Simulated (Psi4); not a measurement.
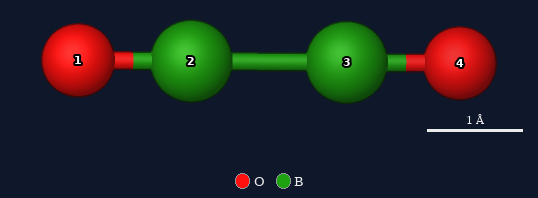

Fig. 1: The structure as given in the input (ball-and-stick view, seen at a tilt; atoms are numbered from 1 in the order of the input).

B2O2: geometry relaxation

- system: B2O2 (diboron dioxide), SMILES O=BB=O
- method: PBE0/cc-pVDZ, RKS (Psi4 1.11)

The geometry comes from this level: PBE0-D4/def2-TZVP.

The input (run.py):
```python
import numpy as np
from ase.calculators.psi4 import Psi4
from ase import Atoms
from ase.optimize import BFGSLineSearch

a = Atoms(['O', 'B', 'B', 'O'], positions=[
    [-0.743090, 0.459760, 1.817650],
    [-0.302300, 0.187070, 0.739120],
    [0.302150, -0.186920, -0.739220],
    [0.743230, -0.459920, -1.817550],
])
calc = Psi4(atoms=a, method='pbe0', basis='cc-pVDZ', memory='1600MB', num_threads=1, charge=0, multiplicity=1, label='psi4-calc')
a.calc = calc

opt = BFGSLineSearch(a)
done = opt.run(fmax=0.01, steps=40)
print('converged:', done)
for s, p in zip(a.symbols, a.positions):
    print(f'{s:2s} {p[0]:12.6f} {p[1]:12.6f} {p[2]:12.6f}')
```

Hardware: 1 thread of Intel Xeon @ 2.50GHz (Skylake/Cascade Lake), 12 GiB of memory available, shared host.

Run as:
```bash
python run.py
```

The program's output:
```
gradient() will perform analytic gradient computation.

   => Loading Basis Set <=

    Name: CC-PVDZ
    Role: ORBITAL
    Keyword: BASIS

         ---------------------------------------------------------
                                   SCF
                              RKS Reference
                        1 Threads,   1525 MiB Core
         ---------------------------------------------------------

  ==> Geometry <==

    Molecular point group: c1
    Full point group: C1

    Geometry (in Angstrom), charge = 0, multiplicity = 1:

       Center              X                  Y                   Z               Mass
    ------------   -----------------  -----------------  -----------------  -----------------
         O           -0.745265484678     0.461117120529     1.822913073405    15.994914619570
         B           -0.302694255177     0.187324789623     0.740080786948    11.009305360000
         B            0.302541008605    -0.187161450347    -0.740183155875    11.009305360000
         O            0.745370964347    -0.461229547010    -1.822842612836    15.994914619570

  Running in c1 symmetry.

  Rotational constants: A = 29893100.70446  B =      0.11568  C =      0.11568 [cm^-1]
  Rotational constants: A = 896172613743.15869  B =   3468.09175  C =   3468.09174 [MHz]
  Nuclear repulsion =   66.550106038492402

  Charge       = 0
  Multiplicity = 1
  Electrons    = 26
  Nalpha       = 13
  Nbeta        = 13

  ==> Algorithm <==

  SCF Algorithm Type is DF.
  DIIS enabled.
  MOM disabled.
  Fractional occupation disabled.
  Guess Type is SAD.
  Energy threshold   = 1.00e-08
  Density threshold  = 1.00e-08
  Integral threshold = 1.00e-12

  ==> Primary Basis <==

  Basis Set: CC-PVDZ
    Blend: CC-PVDZ
    Number of shells: 24
    Number of basis functions: 56
    Number of Cartesian functions: 60
    Spherical Harmonics?: true
    Max angular momentum: 2

  ==> DFT Potential <==

   => LibXC <=

    Version 7.1.2

   => Composite Functional: PBE0 <=

    PBE0 Hyb-GGA Exchange-Correlation Functional

    Deriv               =              1
    GGA                 =           TRUE
    Meta                =          FALSE

    Exchange Hybrid     =           TRUE
    MP2 Hybrid          =          FALSE

   => Exchange Functionals <=

    0.7500   Perdew, Burke & Ernzerhof

   => Exact (HF) Exchange <=

    0.2500               HF

   => Correlation Functionals <=

    1.0000   Perdew, Burke & Ernzerhof

   => LibXC Density Thresholds  <==

    XC_HYB_GGA_XC_PBEH:  1.00E-15

   => Molecular Quadrature <=

    Radial Scheme          =       TREUTLER
    Pruning Scheme         =           NONE
    Nuclear Scheme         =       TREUTLER

    Blocking Scheme        =         OCTREE
    BS radius alpha        =              1
    Pruning alpha          =              1
    Radial Points          =             75
    Spherical Points       =            302
    Total Points           =          86144
    Total Blocks           =            721
    Max Points             =            256
    Max Functions          =             56
    Weights Tolerance      =       1.00E-15

   => Loading Basis Set <=

    Name: (CC-PVDZ AUX)
    Role: JKFIT
    Keyword: DF_BASIS_SCF

  ==> Integral Setup <==

  DFHelper Memory: AOs need 0.007 GiB; user supplied 1.001 GiB.
  SCF_SUBTYPE=INCORE selected. In-core MEM_DF algorithm will be used.
  Using in-core AOs.

  ==> MemDFJK: Density-Fitted J/K Matrices <==

    J tasked:                   Yes
    K tasked:                   Yes
    wK tasked:                   No
    Memory [MiB]:              1025
    Algorithm:                 Core
    Schwarz Cutoff:           1E-12
    Mask sparsity (%):       5.2934
    Fitting Condition:        1E-10

   => Auxiliary Basis Set <=

  Basis Set: (CC-PVDZ AUX)
    Blend: CC-PVDZ-JKFIT
    Number of shells: 96
    Number of basis functions: 280
    Number of Cartesian functions: 324
    Spherical Harmonics?: true
    Max angular momentum: 3

  Cached 100.0% of DFT collocation blocks in 0.116 [GiB].

  Minimum eigenvalue in the overlap matrix is 2.4304699836E-03.
  Reciprocal condition number of the overlap matrix is 6.7876604681E-04.
    Using symmetric orthogonalization.

  ==> Pre-Iterations <==

  SCF Guess: Superposition of Atomic Densities via on-the-fly atomic UHF (no occupation information).

   -------------------------
    Irrep   Nso     Nmo
   -------------------------
     A         56      56
   -------------------------
    Total      56      56
   -------------------------

  ==> Iterations <==

                           Total Energy        Delta E     RMS |[F,P]|

   @DF-RKS iter SAD:  -198.99477227529590   -1.98995e+02   0.00000e+00
   @DF-RKS iter   1:  -199.75434061733304   -7.59568e-01   1.47245e-02 ADIIS/DIIS
   @DF-RKS iter   2:  -198.42546503870804    1.32888e+00   3.43535e-02 ADIIS/DIIS
   @DF-RKS iter   3:  -200.01019407671754   -1.58473e+00   2.42220e-03 ADIIS/DIIS
   @DF-RKS iter   4:  -200.01725888989853   -7.06481e-03   5.10853e-04 ADIIS/DIIS
   @DF-RKS iter   5:  -200.01761823778375   -3.59348e-04   1.25284e-04 ADIIS/DIIS
   @DF-RKS iter   6:  -200.01763780448849   -1.95667e-05   1.78802e-05 DIIS
   @DF-RKS iter   7:  -200.01763817474770   -3.70259e-07   8.16007e-07 DIIS
   @DF-RKS iter   8:  -200.01763817441855    3.29152e-10   9.73119e-07 DIIS
   @DF-RKS iter   9:  -200.01763817561084   -1.19229e-09   2.90703e-08 DIIS
   @DF-RKS iter  10:  -200.01763817561186   -1.02318e-12   6.41204e-10 DIIS
  Energy and wave function converged.

  ==> Post-Iterations <==

   Electrons on quadrature grid:
      Ntotal   =   26.0000002813 ; deviation = 2.813e-07

    Orbital Energies [Eh]
    ---------------------

    Doubly Occupied:

       1A    -19.261887     2A    -19.261880     3A     -6.865277
       4A     -6.864971     5A     -1.054076     6A     -1.053266
       7A     -0.551847     8A     -0.472879     9A     -0.457146
      10A     -0.419779    11A     -0.419779    12A     -0.398344
      13A     -0.398344

    Virtual:

      14A     -0.081741    15A     -0.081741    16A      0.056113
      17A      0.129335    18A      0.129336    19A      0.147592
      20A      0.246042    21A      0.265172    22A      0.265172
      23A      0.331283    24A      0.331283    25A      0.331377
      26A      0.565909    27A      0.573020    28A      0.573020
      29A      0.707990    30A      0.784735    31A      0.784735
      32A      0.801966    33A      0.801966    34A      0.918299
      35A      0.921999    36A      1.005934    37A      1.005934
      38A      1.066778    39A      1.066778    40A      1.112463
      41A      1.330068    42A      1.330068    43A      1.610032
      44A      1.623132    45A      2.034810    46A      2.055316
      47A      2.606114    48A      2.606118    49A      2.635731
      50A      2.635735    51A      2.914548    52A      2.914548
      53A      3.213788    54A      3.213788    55A      3.412406
      56A      3.474861

    Final Occupation by Irrep:
              A
    DOCC [    13 ]
    NA   [    13 ]
    NB   [    13 ]

  @DF-RKS Final Energy:  -200.01763817561186

   => Energetics <=

    Nuclear Repulsion Energy =             66.5501060384924017
    One-Electron Energy =                -404.6087058892585446
    Two-Electron Energy =                 157.0299556074571115
    DFT Exchange-Correlation Energy =     -18.9889939323028436
    Empirical Dispersion Energy =           0.0000000000000000
    VV10 Nonlocal Energy =                  0.0000000000000000
    Total Energy =                       -200.0176381756118644

Computation Completed

Properties will be evaluated at   0.000000,   0.000000,   0.000000 [a0]

Properties computed using the SCF density matrix

 Multipole Moments:

 ------------------------------------------------------------------------------------
     Multipole            Electronic (a.u.)      Nuclear  (a.u.)        Total (a.u.)
 ------------------------------------------------------------------------------------

 L = 1.  Multiply by 2.5417464519 to convert [e a0] to [Debye]
 Dipole X            :         -0.0003393            0.0001467           -0.0001927
 Dipole Y            :          0.0003614           -0.0001563            0.0002051
 Dipole Z            :         -0.0002250            0.0000980           -0.0001270
 Magnitude           :                                                    0.0003087

 ------------------------------------------------------------------------------------

	total time  =          4 seconds =       0.07 minutes

         ------------------------------------------------------------
                                   SCF GRAD
         ------------------------------------------------------------

  ==> Geometry <==

    Molecular point group: c1
    Full point group: C1

    Geometry (in Angstrom), charge = 0, multiplicity = 1:

       Center              X                  Y                   Z               Mass
    ------------   -----------------  -----------------  -----------------  -----------------
         O           -0.745265484678     0.461117120529     1.822913073405    15.994914619570
         B           -0.302694255177     0.187324789623     0.740080786948    11.009305360000
         B            0.302541008605    -0.187161450347    -0.740183155875    11.009305360000
         O            0.745370964347    -0.461229547010    -1.822842612836    15.994914619570

  Nuclear repulsion =   66.550106038492387

  ==> Basis Set <==

  Basis Set: CC-PVDZ
    Blend: CC-PVDZ
    Number of shells: 24
    Number of basis functions: 56
    Number of Cartesian functions: 60
    Spherical Harmonics?: true
    Max angular momentum: 2

  ==> DFJKGrad: Density-Fitted SCF Gradients <==

    Gradient:                    1
    J tasked:                  Yes
    K tasked:                  Yes
    wK tasked:                  No
    Integrals threads:           1
    Memory [MiB]:             1144
    Schwarz Cutoff:          1E-12
    Fitting Condition:       1E-10

   => Auxiliary Basis Set <=

  Basis Set: (CC-PVDZ AUX)
    Blend: CC-PVDZ-JKFIT
    Number of shells: 96
    Number of basis functions: 280
    Number of Cartesian functions: 324
    Spherical Harmonics?: true
    Max angular momentum: 3

  ==> DFT Potential <==

   => LibXC <=

    Version 7.1.2

   => Composite Functional: PBE0 <=

    PBE0 Hyb-GGA Exchange-Correlation Functional

    Deriv               =              1
    GGA                 =           TRUE
    Meta                =          FALSE

    Exchange Hybrid     =           TRUE
    MP2 Hybrid          =          FALSE

   => Exchange Functionals <=

    0.7500   Perdew, Burke & Ernzerhof

   => Exact (HF) Exchange <=

    0.2500               HF

   => Correlation Functionals <=

    1.0000   Perdew, Burke & Ernzerhof

   => LibXC Density Thresholds  <==

    XC_HYB_GGA_XC_PBEH:  1.00E-15

   => Molecular Quadrature <=

    Radial Scheme          =       TREUTLER
    Pruning Scheme         =           NONE
    Nuclear Scheme         =       TREUTLER

    Blocking Scheme        =         OCTREE
    BS radius alpha        =              1
    Pruning alpha          =              1
    Radial Points          =             75
    Spherical Points       =            302
    Total Points           =          86144
    Total Blocks           =            721
    Max Points             =            256
    Max Functions          =             56
    Weights Tolerance      =       1.00E-15

  -Total Gradient:
     Atom            X                  Y                   Z
    ------   -----------------  -----------------  -----------------
       1       -0.000007887277     0.000003926529     0.000028541605
       2        0.000020877983    -0.000012477429    -0.000060574143
       3       -0.000028409792     0.000019786734     0.000060545557
       4        0.000015361967    -0.000011174849    -0.000028551891

	total time  =          1 seconds =       0.02 minutes
```

Standard output:
```
Step[ FC]     Time          Energy          fmax
BFGSLineSearch:    0[  0] 09:26:30    -5442.754985       0.4488
BFGSLineSearch:    1[  2] 09:26:45    -5442.756701       0.0812
BFGSLineSearch:    2[  4] 09:27:01    -5442.757164       0.0036
converged: True
O     -0.745256     0.461102     1.822921
B     -0.302685     0.187310     0.740089
B      0.302550    -0.187177    -0.740175
O      0.745380    -0.461245    -1.822835
```

Trajectory as extended XYZ (Å, eV, eV/Å), 5 frames, from step=0 to step=4:
```
4
Properties=species:S:1:pos:R:3:forces:R:3 step=0 energy=-5442.75503
O    -0.7431    0.4598    1.8176   -0.1654   0.1024   0.4042
B    -0.3023    0.1871    0.7391    0.1464  -0.0905  -0.3577
B     0.3021   -0.1869   -0.7392   -0.1463   0.0903   0.3581
O     0.7432   -0.4599   -1.8175    0.1653  -0.1022  -0.4045
4
Properties=species:S:1:pos:R:3:forces:R:3 step=1 energy=-5442.17073
O    -0.7596    0.4700    1.8581    2.1254  -1.3148  -5.2003
B    -0.2877    0.1780    0.7034   -2.9462   1.8227   7.2077
B     0.2875   -0.1779   -0.7034    2.9485  -1.8247  -7.2093
O     0.7598   -0.4701   -1.8580   -2.1277   1.3168   5.2019
4
Properties=species:S:1:pos:R:3:forces:R:3 step=2 energy=-5442.75674
O    -0.7439    0.4603    1.8196   -0.0225   0.0140   0.0546
B    -0.3016    0.1866    0.7374   -0.0297   0.0184   0.0732
B     0.3014   -0.1865   -0.7375    0.0300  -0.0188  -0.0730
O     0.7440   -0.4604   -1.8195    0.0222  -0.0136  -0.0548
4
Properties=species:S:1:pos:R:3:forces:R:3 step=3 energy=-5442.75664
O    -0.7468    0.4621    1.8267    0.0262  -0.0161  -0.0644
B    -0.3039    0.1881    0.7431    0.0298  -0.0185  -0.0724
B     0.3038   -0.1880   -0.7432   -0.0293   0.0181   0.0722
O     0.7469   -0.4622   -1.8266   -0.0266   0.0165   0.0647
4
Properties=species:S:1:pos:R:3:forces:R:3 step=4 energy=-5442.75721
O    -0.7453    0.4611    1.8229    0.0004  -0.0002  -0.0015
B    -0.3027    0.1873    0.7401   -0.0011   0.0006   0.0031
B     0.3026   -0.1872   -0.7402    0.0015  -0.0010  -0.0031
O     0.7454   -0.4612   -1.8228   -0.0008   0.0006   0.0015
```

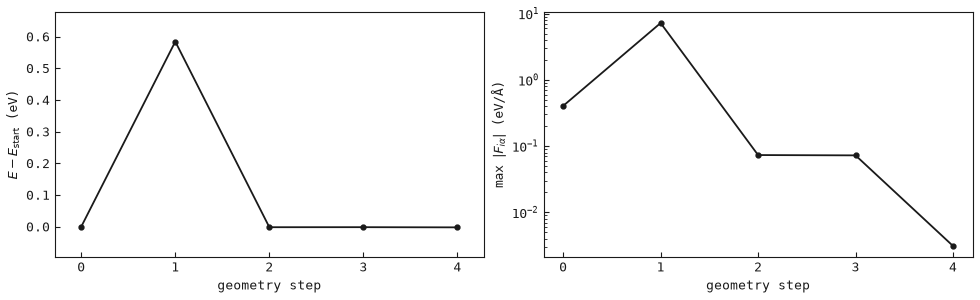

Fig. 2: Progress of the relaxation, step by step (steps are counted from 0). The largest moves after the best rigid fit, 0.006 Å, are those of O1 and O4. By element the largest moves are O 0.006 Å, B 0.001 Å. Among the contacts that change: B3–O4 1.197 → 1.201 Å. After 4 geometry steps the energy has fallen by 0.002 eV. Largest force component: 0.4 eV/Å at the start, 0.0031 eV/Å at the end. (Atoms are counted from 1 in the order of the input.)

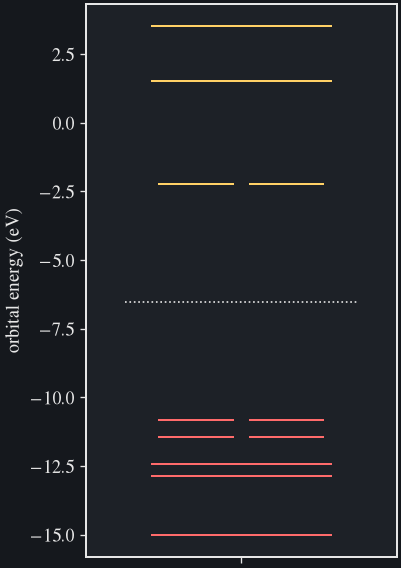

Fig. 3: Orbital energies near the frontier; the dotted line parts filled from empty levels, and levels within 0.02 eV of each other stand side by side. Highest filled −10.84 eV, lowest empty −2.22 eV, 8.62 eV apart.

Summary:

| quantity | value |
| --- | --- |
| outcome | converged |
| total energy | −200.017638 hartree |
| basis functions | 56 |
| HOMO | −10.84 eV |
| LUMO | −2.22 eV |
| dipole moment | 0.00 D |
| wall time | 38 s |
| peak memory | 0.45 GiB |
